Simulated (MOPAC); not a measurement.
**C2H5BClF (SMILES CCB(F)Cl): PM6-DH+**

What is the adiabatic ionisation energy of C2H5BClF at PM6-DH+? 

The calculation is run with MOPAC 23.2.5.

5 further runs of the same task are left out: 5 set aside as unsound or not needed.

## Step 1: Starting point

The species is C2H5BClF (10 atoms), meant as a singlet with charge 0. SMILES: `CCB(F)Cl`. All atoms were displaced at random from a relaxed shape. The run starts from this shape.

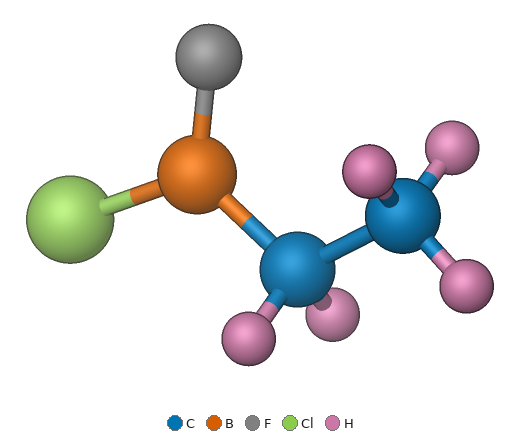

Viewed from a chosen angle; carbon blue, boron orange, fluorine grey, chlorine green, hydrogen pink.

## Step 2: A geometry optimisation at PM6-DH+

File run.mop:

```
PM6-DH+ PRECISE GNORM=0.05 SINGLET BONDS CYCLES=300 EF DISP AUX(PRECISION=9) THREADS=1
C2H5BClF

C     -0.837369 1     0.272081 1     0.898738 1
C      0.331821 1     0.468249 1    -0.078774 1
B      0.681716 1    -0.794627 1    -0.970779 1
F     -0.036520 1    -1.907954 1    -0.871327 1
Cl     1.991627 1    -0.759166 1    -2.119174 1
H     -1.753247 1     0.041745 1     0.375524 1
H     -0.641993 1    -0.560874 1     1.601285 1
H     -1.004351 1     1.168254 1     1.479216 1
H      0.131996 1     1.302533 1    -0.725208 1
H      1.254140 1     0.708434 1     0.465115 1
```

Command:

```bash
$ mopac run.mop
```

run.out:

```text
MOPAC v23.2.5
PM6-DH+ CALCULATION RESULTS
[...]
 *  GNORM      - EXIT WHEN GRADIENT NORM DROPS BELOW 0.050
[...]
           Empirical Formula: C2 H5 B F Cl  =    10 atoms
      MOLECULAR POINT GROUP   :   Cs
[...]
 CYCLE:     1 TIME:   0.004 TIME LEFT:  2.00D  GRAD.:    51.262 HEAT: -137.9759
[...]
 CYCLE:    26 TIME:   0.004 TIME LEFT:  2.00D  GRAD.:     0.049 HEAT: -139.3963
[...]
     SCF FIELD WAS ACHIEVED
[...]
                              SUM =       -139.39633 KCAL/MOL = FINAL HEAT OF FORMATION
          TOTAL ENERGY            =      -1097.34449 EV
          ELECTRONIC ENERGY       =      -3136.30715 EV
          CORE-CORE REPULSION     =       2038.96265 EV
          COSMO AREA              =        122.32 SQUARE ANGSTROMS
          COSMO VOLUME            =        109.99 CUBIC ANGSTROMS
          GRADIENT NORM           =          0.04935          =       0.01560 PER ATOM
          IONIZATION POTENTIAL    =         10.974312 EV
          HOMO LUMO ENERGIES (EV) =        -10.974  0.225
          NO. OF FILLED LEVELS    =         15
          MOLECULAR WEIGHT        =         94.3229         POINT GROUP:  Cs
[...]
                             CARTESIAN COORDINATES
   1    C       -0.814355843     0.274206552     0.885882906
   2    C        0.339506340     0.467837933    -0.073161157
   3    B        0.640459505    -0.801223858    -0.943998950
   4    F       -0.034781548    -1.943132062    -0.892659643
   5   Cl        1.984872284    -0.740163759    -2.103241731
   6    H       -1.753506684     0.045706023     0.364614109
   7    H       -0.631457925    -0.543559586     1.595648217
   8    H       -0.992986920     1.179559811     1.482241843
   9    H        0.152339482     1.306071861    -0.771922981
  10    H        1.273809788     0.728029114     0.460774153
           Empirical Formula: C2 H5 B F Cl  =    10 atoms
[...]
              NET ATOMIC CHARGES AND DIPOLE CONTRIBUTIONS
  ATOM NO.   TYPE          CHARGE      No. of ELECS.   s-Pop       p-Pop       d-Pop
    1          C          -0.430331        4.4303     1.07498     3.35535
    2          C          -0.392990        4.3930     1.09494     3.29805
    3          B           0.537438        2.4626     0.99880     1.46377
    4          F          -0.256765        7.2568     1.94859     5.30818
    5         Cl          -0.234536        7.2345     1.99259     5.23894     0.00301
    6          H           0.150811        0.8492     0.84919
    7          H           0.150714        0.8493     0.84929
    8          H           0.147644        0.8524     0.85236
    9          H           0.164022        0.8360     0.83598
   10          H           0.163992        0.8360     0.83601
 DIPOLE           X         Y         Z       TOTAL
 POINT-CHG.    -0.806     1.791     1.566     2.511
 HYBRID         0.008    -0.248    -0.127     0.278
 SUM           -0.797     1.543     1.439     2.255
[...]
 * JOB ENDED NORMALLY *
[...]
```

Run time: 0.08 s. Hardware: 1 thread of Intel Xeon 6975P-C (Granite Rapids), shared host.

Steps, from the record of the run:

```
step  energy from the first frame kept (eV)  largest force (eV/Å)
   0                                 0.0000                1.1788
   2                                -0.0204                1.4816
   4                                -0.0548                0.4388
   6                                -0.0592                0.1140
   8                                -0.0607                0.1333
  10                                -0.0613                0.0300
  12                                -0.0615                0.0223
  14                                -0.0615                0.0089
  16                                -0.0616                0.0077
  18                                -0.0616                0.0077
  20                                -0.0616                0.0025
  22                                -0.0616                0.0027
  24                                -0.0616                0.0014
  25                                -0.0616                0.0010
```

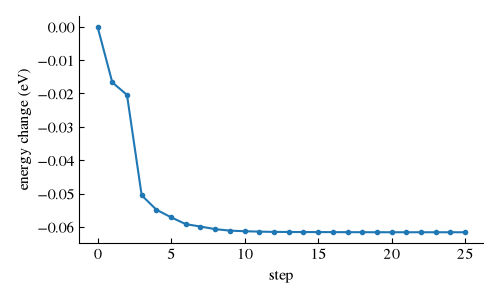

Energy along the run.

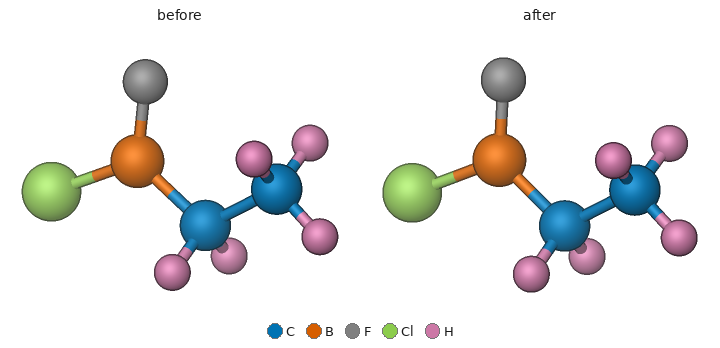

Before and after, at one scale.

After the run. Bond lengths: C1–C2 1.513 Å, C2–B3 1.568 Å, B3–F4 1.328 Å, B3–Cl5 1.776 Å, C1–H6 1.098 Å, C1–H7 1.098 Å, C1–H8 1.099 Å, C2–H9 1.107 Å, C2–H10 1.107 Å. Some angles: C1–C2–B3 113.3°, C2–B3–F4 125.2°, C2–B3–Cl5 118.7°, F4–B3–Cl5 116.1°, C1–C2–H9 111.6°, C1–C2–H10 111.6°, B3–C2–H9 107.1°, B3–C2–H10 107.2°, C2–C1–H6 112.2°, C2–C1–H7 112.2°.

## Step 3: The doublet cation: a geometry optimisation at PM6-DH+

File run.mop:

```
PM6-DH+ DISP DOUBLET CHARGE=1 UHF CYCLES=300 GNORM=0.05 THREADS=1 AUX(PRECISION=6)
PM6-DH+ optimise

C -0.814356 1 0.274207 1 0.885883 1
C 0.339506 1 0.467838 1 -0.073161 1
B 0.640460 1 -0.801224 1 -0.943999 1
F -0.034782 1 -1.943132 1 -0.892660 1
Cl 1.984872 1 -0.740164 1 -2.103242 1
H -1.753507 1 0.045706 1 0.364614 1
H -0.631458 1 -0.543560 1 1.595648 1
H -0.992987 1 1.179560 1 1.482242 1
H 0.152339 1 1.306072 1 -0.771923 1
H 1.273810 1 0.728029 1 0.460774 1
```

Command:

```bash
$ mopac run.mop
```

run.out (excerpt; [...] marks lines left out):

```text
MOPAC v23.2.5
PM6-DH+ CALCULATION RESULTS
[...]
 *  GNORM      - EXIT WHEN GRADIENT NORM DROPS BELOW 0.050
[...]
           Empirical Formula: C2 H5 B F Cl  =    10 atoms
      MOLECULAR POINT GROUP   :   Cs
[...]
 CYCLE:     1 TIME:   0.051 TIME LEFT:  2.00D  GRAD.:    92.105 HEAT:  109.7462
[...]
 CYCLE:   113 TIME:   0.004 TIME LEFT:  2.00D  GRAD.:     0.046 HEAT:  93.01273
[...]
     SCF FIELD WAS ACHIEVED
[...]
                              SUM =         93.01273 KCAL/MOL = FINAL HEAT OF FORMATION
          TOTAL ENERGY            =      -1087.26253 EV
          ELECTRONIC ENERGY       =      -3151.09226 EV
          CORE-CORE REPULSION     =       2063.82973 EV
          COSMO AREA              =        120.73 SQUARE ANGSTROMS
          COSMO VOLUME            =        109.25 CUBIC ANGSTROMS
          GRADIENT NORM           =          0.04566          =       0.01444 PER ATOM
          IONIZATION POTENTIAL    =         16.063569 EV
          ALPHA SOMO LUMO (EV)    =        -16.064 -6.142
          BETA  SOMO LUMO (EV)    =        -16.946 -8.639
          NO. OF ALPHA ELECTRONS  =         15
          NO. OF BETA  ELECTRONS  =         14
          MOLECULAR WEIGHT        =         94.3229         POINT GROUP:  C1
[...]
                             CARTESIAN COORDINATES
[...]
              NET ATOMIC CHARGES AND DIPOLE CONTRIBUTIONS
  ATOM NO.   TYPE          CHARGE      No. of ELECS.   s-Pop       p-Pop       d-Pop
    1          C          -0.521892        4.5219     1.08676     3.43513
    2          C          -0.232300        4.2323     1.15981     3.07249
    3          B           0.684626        2.3154     0.95808     1.35729
    4          F          -0.159646        7.1596     1.94586     5.21378
    5         Cl           0.108615        6.8914     1.99268     4.89479     0.00392
    6          H           0.213422        0.7866     0.78658
    7          H           0.219959        0.7800     0.78004
    8          H           0.271158        0.7288     0.72884
    9          H           0.214791        0.7852     0.78521
   10          H           0.201269        0.7987     0.79873
 DIPOLE           X         Y         Z       TOTAL
 POINT-CHG.    -1.130     2.637     1.848     3.412
 HYBRID        -0.282     0.111     0.113     0.324
 SUM           -1.412     2.747     1.961     3.659
[...]
                    (S**2)  =    0.758907
[...]
 * JOB ENDED NORMALLY *
[...]
```

Run time: 0.32 s. Hardware: 1 thread of Intel Xeon 6975P-C (Granite Rapids), shared host.

Step by step:

| step | energy from the first frame kept (eV) | largest force (eV/Å) |
| --- | --- | --- |
| 0 | 0.0000 | 2.6850 |
| 5 | -0.5854 | 0.7226 |
| 10 | -0.6282 | 0.0792 |
| 15 | -0.6299 | 0.0288 |
| 20 | -0.6303 | 0.0177 |
| 25 | -0.6305 | 0.0084 |
| 30 | -0.6305 | 0.0025 |
| 35 | -0.6305 | 0.0060 |
| 40 | -0.6306 | 0.0021 |
| 45 | -0.6306 | 0.0028 |
| 50 | -0.6306 | 0.0018 |
| 55 | -0.6308 | 0.0151 |
| 60 | -0.6333 | 0.2325 |
| 65 | -0.6536 | 0.2085 |
| 70 | -0.6799 | 0.3440 |
| 75 | -0.7027 | 0.1471 |
| 80 | -0.7191 | 0.0926 |
| 85 | -0.7244 | 0.0689 |
| 90 | -0.7254 | 0.0334 |
| 95 | -0.7256 | 0.0074 |
| 100 | -0.7256 | 0.0038 |
| 105 | -0.7255 | 0.0429 |
| 110 | -0.7256 | 0.0014 |
| 112 | -0.7256 | 0.0009 |

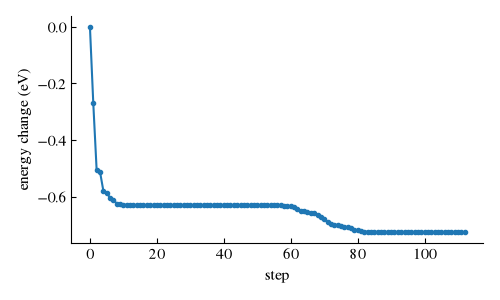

Energy along the run.

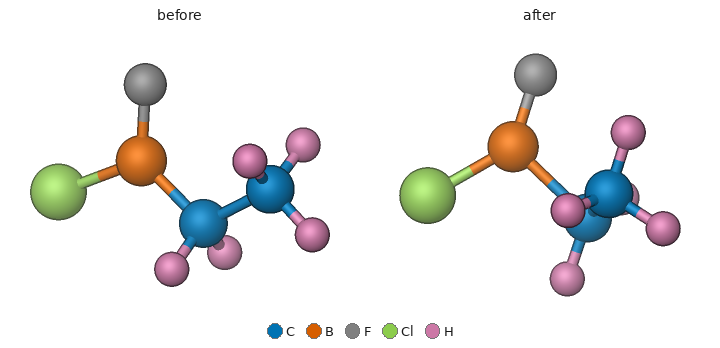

Before and after, at one scale.

After the run. Bond lengths: C1–C2 1.459 Å, C2–B3 1.780 Å, B3–F4 1.291 Å, B3–Cl5 1.681 Å, C1–H6 1.107 Å, C1–H7 1.110 Å, C1–H8 1.138 Å, C2–H9 1.115 Å, C2–H10 1.103 Å. Some angles: C1–C2–B3 97.4°, C2–B3–F4 117.0°, C2–B3–Cl5 106.4°, F4–B3–Cl5 136.6°, C1–C2–H9 120.9°, C1–C2–H10 116.8°, B3–C2–H9 92.4°, B3–C2–H10 113.8°, C2–C1–H6 118.2°, C2–C1–H7 116.7°.

## Step 4: Summary of results

At PM6-DH+:

```
                                                               quantity            value
                                run 1, PM6-DH+: total energy at the end     -40.32667 Eh
                                          run 1, PM6-DH+: dipole moment           2.26 D
                                            run 1, PM6-DH+: HOMO energy        -10.97 eV
                                            run 1, PM6-DH+: LUMO energy          0.23 eV
                                          run 1, PM6-DH+: HOMO–LUMO gap         11.20 eV
                                      run 1, PM6-DH+: dispersion energy     -1.97 kJ/mol
                                      run 1, PM6-DH+: heat of formation  -139.4 kcal/mol
                                doublet cation: total energy at the end     -39.95616 Eh
                             doublet cation: HOMO energy (over α and β)        -16.06 eV
                             doublet cation: LUMO energy (over α and β)         -8.64 eV
                                      doublet cation: dispersion energy     -2.33 kJ/mol
                                      doublet cation: heat of formation    93.0 kcal/mol
                                                   doublet cation: ⟨S²⟩            0.759
adiabatic ionisation energy (to the doublet cation, no zero-point term)        10.078 eV
```

What this shows: The adiabatic ionisation energy (to the doublet cation, no zero-point term) is 10.08 eV (972 kJ/mol). The optimisation (run 1, PM6-DH+) took 25 steps and changed the energy by -0.062 eV. The optimisation (doublet cation) took 112 steps and changed the energy by -0.726 eV.
